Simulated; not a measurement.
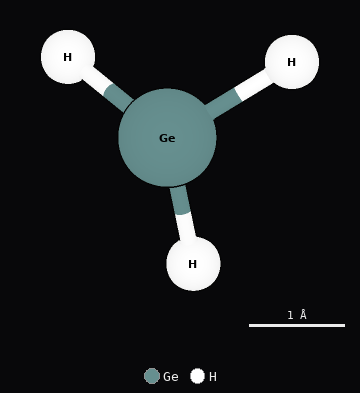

*The input geometry (ball-and-stick view, seen at a tilt). Sticks mark near contacts.*

## Single-point calculation, with input and output: GeH$_{3}$

The run: single-point calculation of GeH$_{3}$, multiplicity 2. Method and program: HF/def2-SVP, UHF.

The geometry was optimised with B3LYP/def2-SVP.

The input:
```yaml
crystal:
  periodic: [false, false, false]
  atoms:
    - {symbol: Ge, position_ang: [0.594934, -0.678028, 0.863604]}
    - {symbol: H, position_ang: [0.704974, 0.226911, 2.114747]}
    - {symbol: H, position_ang: [1.997939, -1.133519, 0.393924]}
    - {symbol: H, position_ang: [-0.308247, -1.901664, 1.152325]}
basis:
  gaussian: {orbitals: def2-SVP}
magnetization: {spin_polarized: true, initial_magnetization: 1}
hamiltonian: {xc: hf}
```

Run on 1 thread of Arm Neoverse V2, 112 GiB of memory available, shared host.

Run as:
```bash
dft run run.yaml --threads 1 --pin off --max-ram 3480MiB --events-out events.jsonl --progress --plain --runs-dir runs
```

The program's output:
```
Functional definition: HF
  name "HF"
  exchange = exact_x
  correlation = 0
469 factors; integrals over basis functions are off by at most 1.5e-3 eV
mean field evaluation 1: about -56512.1666 eV, gradient 6.8e0 eV
mean field evaluation 2: about -56512.1670 eV, gradient 6.8e0 eV
mean field evaluation 4: about -56512.6943 eV, gradient 1.3e0 eV
mean field evaluation 8: about -56512.7063 eV, gradient 1.3e-2 eV
mean field -56512.70633998 eV, -2076.8036523060 hartree, gradient 3.8e-5 eV, S^2 0.753900; 0 other end points of the search recorded, 0 dependent functions left out
reference -56512.70633998 eV, -2076.8036523060 hartree; 18, 17 occupied and 29, 30 virtual orbitals, 469 factors
Total energy: -56512.70633998 eV, -2076.8036523060 hartree
```

Results in brief:

| quantity | value |
| --- | --- |
| outcome | converged |
| total energy | −2076.803652 hartree |
| basis functions | 47 |
| ⟨S²⟩ | 0.754 |
| SCF solution under orbital rotations | stable |
| peak memory | 0.083 GiB |

Run time: the run behind this (4 atoms in its input) needed 0.28 s (wall time) on one thread of Arm Neoverse V2. The machine was shared, and the program was a development build.
